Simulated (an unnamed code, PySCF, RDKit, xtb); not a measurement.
# C3H7Ge+: from the formula to a structure, part 2 of 3

Only the formula C3H7Ge+ is given (charge +1). Aim: find the structure of lowest free energy at 298.15 K, then its properties.

xtb, the unnamed code and PySCF; isolated molecules. The steps go on from the part before.

### Step 6. Relaxing the best candidates

6 candidates are relaxed at B3LYP-D3(BJ)/def2-SVP (chosen among the lowest in one piece). The first, c843ar:

File input.yaml:

```yaml
crystal:
  periodic: [false, false, false]
  atoms:
    - {symbol: C, position_ang: [-2.293821, -0.451854, -0.800382]}
    - {symbol: C, position_ang: [-1.007100, 0.371504, -0.753396]}
    - {symbol: C, position_ang: [-0.058966, 0.072159, 0.397276]}
    - {symbol: Ge, position_ang: [-3.178937, 1.223696, -0.386317]}
    - {symbol: H, position_ang: [-2.376022, -1.240792, -0.034623]}
    - {symbol: H, position_ang: [-2.556574, -0.872531, -1.785396]}
    - {symbol: H, position_ang: [-1.257586, 1.526639, -0.642170]}
    - {symbol: H, position_ang: [-0.519988, 0.419882, -1.742069]}
    - {symbol: H, position_ang: [0.788254, 0.771093, 0.414983]}
    - {symbol: H, position_ang: [-0.565805, 0.110983, 1.374245]}
    - {symbol: H, position_ang: [0.332056, -0.949425, 0.267875]}
basis:
  gaussian:
    orbitals: def2-SVP
total_charge: 1
hamiltonian:
  xc: {name: B3LYP}
  dispersion: d3bj
scf:
  lower_state_search: "off"
relax:
  f_tol: 0.003
```

Run with:

```console
dft run input.yaml --threads 2 --pin off --max-ram 4350MiB --events-out events.jsonl --progress --plain --runs-dir runs
```

Standard output (excerpt; [...] marks lines left out):

```text
Warning: RAYON_NUM_THREADS=2 ignored (pool sized by the plan → 2); use --threads N
[...]
Functional definition: B3LYP
  name "B3LYP"
[...]
1222 factors; integrals over basis functions are off by at most 3.1e-4 eV
[...]
mean field -59727.07180294 eV, -2194.9294042946 hartree, gradient 2.0e-6 eV, S^2 0.000000; 0 other end points of the search recorded, 0 dependent functions left out
[...]
Atom 7 at    -0.510276     0.404497    -1.740144 Å, force     0.001112     0.000693    -0.000319 eV/Å
Atom 8 at     0.809992     0.748351     0.407974 Å, force    -0.000706    -0.000915     0.000623 eV/Å
Atom 9 at    -0.556538     0.133286     1.375841 Å, force    -0.001327     0.001598     0.001009 eV/Å
Atom 10 at     0.313145    -0.962515     0.279330 Å, force     0.000432    -0.001582    -0.000661 eV/Å
Dipole moment:    -0.142837    -0.018964    -0.103711 e Å
Checks for a lower state left out: stability, starts, cluster_reference, orbital_swaps, neighbouring_geometries, increment
```

It took 18 s on 2 threads of Arm Neoverse V1, shared host.

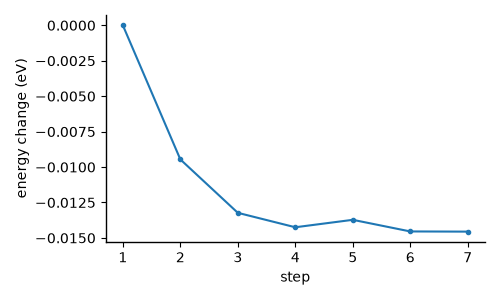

Energy along the run, all evaluated steps.

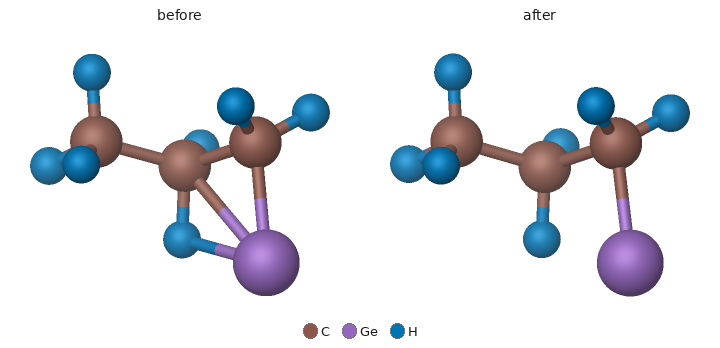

Before and after, at one scale.

After the run. Bond lengths: C1–C2 1.541 Å, C2–C3 1.526 Å, C1–Ge4 1.945 Å, C1–H5 1.102 Å, C1–H6 1.102 Å, C2–H7 1.165 Å, C2–H8 1.102 Å, C3–H9 1.099 Å, C3–H10 1.102 Å, C3–H11 1.101 Å. Some angles: C1–C2–C3 115.5°, C2–C1–Ge4 87.4°, C1–C2–H7 111.1°, C1–C2–H8 110.7°, C3–C2–H7 105.4°, C3–C2–H8 113.7°, C2–C1–H5 114.8°, C2–C1–H6 115.1°, Ge4–C1–H5 115.6°, Ge4–C1–H6 113.9°.

### Step 7. After refinement

| label | spin | r2SCAN-D4/def2-SVP (kcal/mol) | B3LYP-D3(BJ)/def2-SVP, relaxed (kcal/mol) | time | note |
| --- | --- | --- | --- | --- | --- |
| c843ar | singlet | -4.8 | 0.0 | 18 s |  |
| c606a | singlet | 0.9 | 1.0 | 27 s |  |
| c366b | singlet | 0.1 | 1.1 | 30 s | same minimum as c154a |
| c154a | singlet | 0.0 | 1.1 | 29 s |  |
| c448a | singlet | 3.3 | 3.6 | 21 s |  |
| c440a | singlet | 1.9 | 4.0 | 28 s |  |

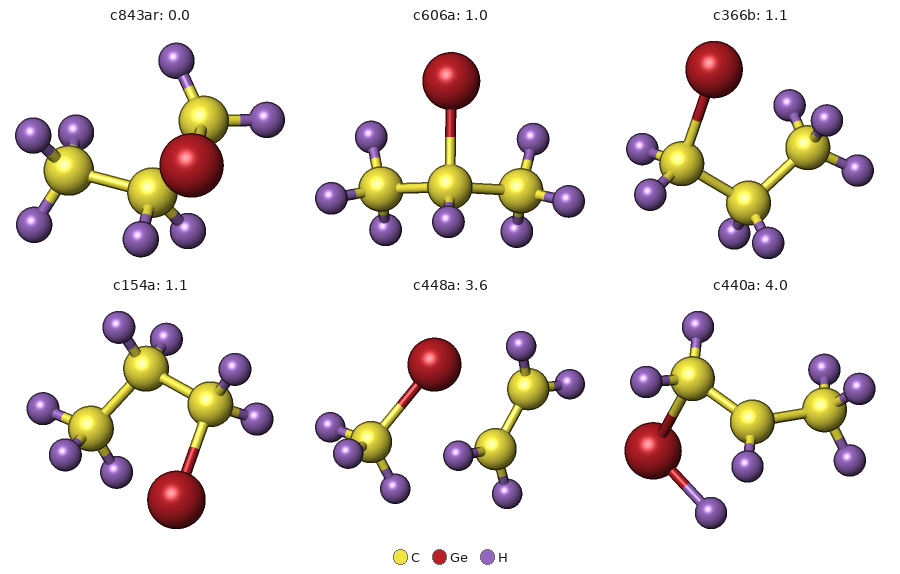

The relaxed structures, with energies at B3LYP-D3(BJ)/def2-SVP in kcal/mol.

### Step 8. Vibrations and thermal terms

The lowest few in one piece go on as finalists (c440a drops out). Harmonic vibrations at B3LYP-D3(BJ)/def2-SVP test each finalist and give the zero-point energy and the thermal terms. The first, c843ar:

File input.yaml:

```yaml
crystal:
  periodic: [false, false, false]
  atoms:
    - {symbol: C, position_ang: [-2.296884, -0.438245, -0.799693]}
    - {symbol: C, position_ang: [-1.000579, 0.393599, -0.753664]}
    - {symbol: C, position_ang: [-0.053445, 0.068876, 0.397979]}
    - {symbol: Ge, position_ang: [-3.257444, 1.199427, -0.375309]}
    - {symbol: H, position_ang: [-2.359469, -1.237352, -0.043718]}
    - {symbol: H, position_ang: [-2.547147, -0.858765, -1.787605]}
    - {symbol: H, position_ang: [-1.235845, 1.530196, -0.650964]}
    - {symbol: H, position_ang: [-0.510276, 0.404497, -1.740144]}
    - {symbol: H, position_ang: [0.809992, 0.748351, 0.407974]}
    - {symbol: H, position_ang: [-0.556538, 0.133286, 1.375841]}
    - {symbol: H, position_ang: [0.313145, -0.962515, 0.279330]}
basis:
  gaussian: {orbitals: def2-SVP}
total_charge: 1
hamiltonian: {xc: {name: B3LYP}, dispersion: d3bj}
scf: {lower_state_search: "off"}
phonons: {}
```

Run with:

```console
dft run input.yaml --threads 2 --pin off --max-ram 4350MiB --events-out events.jsonl --progress --plain --runs-dir runs
```

Standard output (excerpt; [...] marks lines left out):

```text
Warning: RAYON_NUM_THREADS=2 ignored (pool sized by the plan → 2); use --threads N
[... 2 set-up lines as earlier in the session ...]
[...]
1218 factors; integrals over basis functions are off by at most 4.3e-4 eV
[...]
mean field -59727.08865293 eV, -2194.9300235204 hartree, gradient 2.2e-6 eV, S^2 0.000000; 0 other end points of the search recorded, 0 dependent functions left out
[...]
Atom 10 at     0.313145    -0.962515     0.279330 Å, force     0.000428    -0.001584    -0.000653 eV/Å
Dipole moment:    -0.142836    -0.018964    -0.103711 e Å
Vibrations: 67.65 199.72 292.69 364.76 506.16 561.11 757.17 866.34 944.13 980.86 1053.78 1107.95 1155.74 1251.03 1318.75 1376.00 1404.05 1454.72 1465.44 1486.48 2414.21 3043.28 3061.34 3093.73 3123.42 3128.14 3153.86 cm⁻¹, zero-point energy 2.456903 eV
Checks for a lower state left out: stability, starts, cluster_reference, orbital_swaps, neighbouring_geometries, increment
```

It took 2.4 min on 2 threads of Arm Neoverse V1, shared host.

### Step 9. Zero-point energy and free-energy terms

At 298.15 K and 1 atm, ideal gas, rigid rotor and harmonic oscillator:

| label | SMILES | spin | point group | lowest mode (cm⁻¹) | zero-point (kcal/mol) | G − E (kcal/mol) |
| --- | --- | --- | --- | --- | --- | --- |
| c843ar | [CH3][CH2][CH2][Ge] ‡ | singlet | C1 | 68 | 56.7 | 37.4 |
| c606a | [CH3][CH]([CH3])[Ge] ‡ | singlet | Cs | 129 | 56.6 | 38.0 |
| c154a | [CH3][CH2][CH2][Ge] ‡ | singlet | C1 | 37 | 56.7 | 37.0 |
| c448a | [CH2][CH2].[CH3][Ge] ‡ | singlet | Cs | 50 | 55.1 | 35.2 |

Chiral structures get −RT ln 2 for their mirror image.

‡ marks the bonded skeleton alone, with all bonds drawn single: no Lewis structure was assigned that passes a check against the bond lengths.

### Step 10. Energies at the top level

Each finalist gets a single point at CCSD(T)/def2-SVP + MP2/def2-TZVPP - MP2/def2-SVP.

c843ar, CCSD(T)/def2-SVP:

input.yaml, as its differences from that of step 8:

```diff
@@ -15,6 +15,7 @@
 basis:
-  gaussian: {orbitals: def2-SVP}
+  gaussian:
+    orbitals: def2-SVP
 total_charge: 1
-hamiltonian: {xc: {name: B3LYP}, dispersion: d3bj}
-scf: {lower_state_search: "off"}
-phonons: {}
+correlation:
+  method: ccsd_t
+  frozen_orbitals: {H: 0, Ge: 9, C: 1}
```

Run with:

```console
dft run input.yaml --threads 2 --pin off --max-ram 4350MiB --events-out events.jsonl --progress --plain --runs-dir runs
```

Standard output (excerpt; [...] marks lines left out):

```text
Warning: RAYON_NUM_THREADS=2 ignored (pool sized by the plan → 2); use --threads N
Functional definition: HF
  name "HF"
[...]
1123 factors; integrals over basis functions are off by at most 1.4e-3 eV
[...]
mean field -59658.52784059 eV, -2192.4104601393 hartree, gradient 2.4e-6 eV, S^2 0.000000; 0 other end points of the search recorded, 0 dependent functions left out
12 core orbitals not correlated: weight in the atoms' cores, before any rotation towards them, 1.000 or more for the frozen orbitals, at most 0.000 for the correlated occupied ones
reference -59658.52784059 eV, -2192.4104601393 hartree; 16, 16 occupied and 81, 81 virtual orbitals, 1123 factors
second order -16.98697902 eV of doubles, -0.00000000 eV of singles
cycle   1  -17.53330683 eV  change   -5.5e-1 eV  update   9.7e-2
[...]
cycle  10  -18.15362215 eV  change    7.8e-6 eV  update   1.8e-5
perturbative correction -0.58623307 eV, -0.0215436678 hartree
Total energy: -59677.26769581 eV, -2193.0991371163 hartree
```

Wall time 12 s (2 threads of Arm Neoverse V1, shared host).

### Step 11. c843ar at MP2/def2-TZVPP

input.yaml, as its differences from that of step 10:

```diff
@@ -16,6 +16,6 @@
   gaussian:
-    orbitals: def2-SVP
+    orbitals: def2-TZVPP
 total_charge: 1
 correlation:
-  method: ccsd_t
+  method: mp2
   frozen_orbitals: {H: 0, Ge: 9, C: 1}
```

Run with:

```console
dft run input.yaml --threads 2 --pin off --max-ram 4350MiB --events-out events.jsonl --progress --plain --runs-dir runs
```

Standard output (excerpt; [...] marks lines left out):

```text
Warning: RAYON_NUM_THREADS=2 ignored (pool sized by the plan → 2); use --threads N
[... 2 set-up lines as earlier in the session ...]
[...]
1421 factors; integrals over basis functions are off by at most 1.0e-3 eV
[...]
mean field -59669.25484878 eV, -2192.8046704192 hartree, gradient 1.0e-6 eV, S^2 0.000000; 0 other end points of the search recorded, 0 dependent functions left out
12 core orbitals not correlated: weight in the atoms' cores, before any rotation towards them, 1.000 or more for the frozen orbitals, at most 0.000 for the correlated occupied ones
reference -59669.25484878 eV, -2192.8046704192 hartree; 16, 16 occupied and 211, 211 virtual orbitals, 1421 factors
second order -19.94699292 eV of doubles, -0.00000000 eV of singles
Total energy: -59689.20184170 eV, -2193.5377088883 hartree
```

Run time: 6.6 s. Hardware: 2 threads of Arm Neoverse V1, shared host.

### Step 12. c606a at CCSD(T)/def2-SVP

File input.yaml:

```yaml
crystal:
  periodic: [false, false, false]
  atoms:
    - {symbol: C, position_ang: [-0.693674, -1.667451, 0.318910]}
    - {symbol: C, position_ang: [-0.897142, -0.248237, -0.240460]}
    - {symbol: C, position_ang: [0.365278, 0.313665, -0.918005]}
    - {symbol: Ge, position_ang: [-1.565607, -0.943093, -1.925688]}
    - {symbol: H, position_ang: [-1.510735, -1.972426, 0.986922]}
    - {symbol: H, position_ang: [-0.629138, -2.465797, -0.481639]}
    - {symbol: H, position_ang: [0.280943, -1.770744, 0.826369]}
    - {symbol: H, position_ang: [-1.413171, 0.445451, 0.428723]}
    - {symbol: H, position_ang: [0.599021, -0.170004, -1.914877]}
    - {symbol: H, position_ang: [1.275326, 0.090884, -0.334683]}
    - {symbol: H, position_ang: [0.287197, 1.391767, -1.114117]}
basis:
  gaussian:
    orbitals: def2-SVP
total_charge: 1
correlation:
  method: ccsd_t
  frozen_orbitals: {H: 0, Ge: 9, C: 1}
```

Run with:

```console
dft run input.yaml --threads 2 --pin off --max-ram 4350MiB --events-out events.jsonl --progress --plain --runs-dir runs
```

Standard output (excerpt; [...] marks lines left out):

```text
Warning: RAYON_NUM_THREADS=2 ignored (pool sized by the plan → 2); use --threads N
[... 2 set-up lines as earlier in the session ...]
[...]
1121 factors; integrals over basis functions are off by at most 1.2e-3 eV
[...]
mean field -59658.36386431 eV, -2192.4044341219 hartree, gradient 2.2e-6 eV, S^2 0.000000; 0 other end points of the search recorded, 0 dependent functions left out
12 core orbitals not correlated: weight in the atoms' cores, before any rotation towards them, 1.000 or more for the frozen orbitals, at most 0.000 for the correlated occupied ones
reference -59658.36386431 eV, -2192.4044341219 hartree; 16, 16 occupied and 81, 81 virtual orbitals, 1121 factors
second order -17.08926015 eV of doubles, -0.00000000 eV of singles
cycle   1  -17.59759987 eV  change   -5.1e-1 eV  update   9.8e-2
[...]
cycle  10  -18.22147679 eV  change    8.0e-6 eV  update   1.8e-5
perturbative correction -0.60298648 eV, -0.0221593444 hartree
Total energy: -59677.18832757 eV, -2193.0962203872 hartree
```

Wall time 12 s (2 threads of Arm Neoverse V1, shared host).

For c448a the log finds that unrestricted Hartree-Fock orbitals lie lower, a sign to watch the closed-shell reference there.

### Step 13. Free energies and the winner

Energies in kcal/mol from c843ar; G adds the thermal terms to the CCSD(T)/def2-SVP + MP2/def2-TZVPP - MP2/def2-SVP energy. The columns left of the relaxed level are at the tight-binding geometries, except for labels with r, relaxed at the screening level.

| label | SMILES | spin | r2SCAN-D4/def2-SVP | B3LYP-D3(BJ)/def2-SVP | HF/def2-SVP | MP2/def2-SVP | CCSD(T)/def2-SVP + MP2/def2-TZVPP - MP2/def2-SVP | G | share at equilibrium | T1 |
| --- | --- | --- | --- | --- | --- | --- | --- | --- | --- | --- |
| c843ar | [CH3][CH2][CH2][Ge] ‡ | singlet | 0.0 | 0.0 | 0.0 | 0.0 | 0.0 | 0.0 | 64.0 % | 0.010 |
| c448a | [CH2][CH2].[CH3][Ge] ‡ | singlet | 8.1 | 3.6 | 3.5 | 7.6 | 3.1 | 0.9 | 13.3 % | 0.011 |
| c154a | [CH3][CH2][CH2][Ge] ‡ | singlet | 4.8 | 1.1 | -0.5 | 1.7 | 1.4 | 1.0 | 12.4 % | 0.010 |
| c606a | [CH3][CH]([CH3])[Ge] ‡ | singlet | 5.7 | 1.0 | 3.8 | 1.4 | 0.5 | 1.1 | 10.3 % | 0.011 |

‡ marks the bonded skeleton alone, with all bonds drawn single: no Lewis structure was assigned that passes a check against the bond lengths.

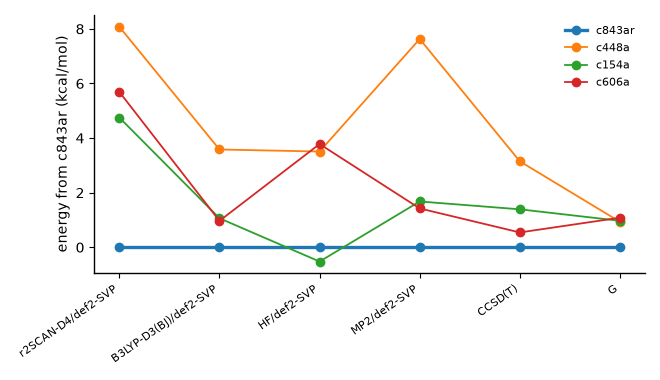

The finalists at each level, measured from c843ar.

Lowest found: c843ar, `[CH3][CH2][CH2][Ge]` ‡, a singlet of point group C1. Bond lengths: C1–C2 1.541 Å, C2–C3 1.526 Å, C1–Ge4 1.945 Å, C1–H5 1.102 Å, C1–H6 1.102 Å, C2–H7 1.165 Å, C2–H8 1.102 Å, C3–H9 1.099 Å, C3–H10 1.102 Å, C3–H11 1.101 Å. Some angles: C1–C2–C3 115.5°, C2–C1–Ge4 87.4°, C1–C2–H7 111.1°, C1–C2–H8 110.7°, C3–C2–H7 105.4°, C3–C2–H8 113.7°, C2–C1–H5 114.8°, C2–C1–H6 115.1°, Ge4–C1–H5 115.6°, Ge4–C1–H6 113.9°.

```xyz
11

C    -2.2969   -0.4382   -0.7997
C    -1.0006    0.3936   -0.7537
C    -0.0534    0.0689    0.3980
Ge   -3.2574    1.1994   -0.3753
H    -2.3595   -1.2374   -0.0437
H    -2.5471   -0.8588   -1.7876
H    -1.2358    1.5302   -0.6510
H    -0.5103    0.4045   -1.7401
H     0.8100    0.7484    0.4080
H    -0.5565    0.1333    1.3758
H     0.3131   -0.9625    0.2793
```

‡ marks the bonded skeleton alone, with all bonds drawn single: no Lewis structure was assigned that passes a check against the bond lengths.

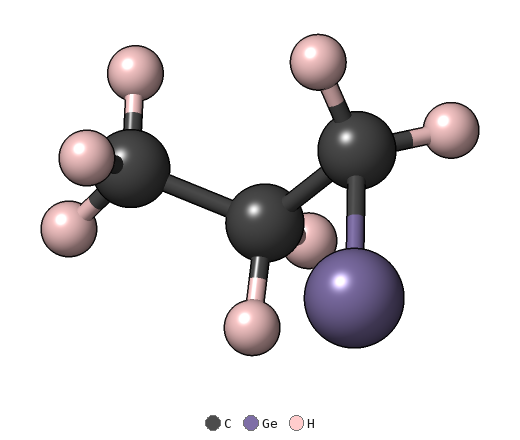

The lowest structure found, seen from a chosen angle (carbon dark grey, germanium purple, hydrogen pink).

(Part 2 of 3 ends here.)
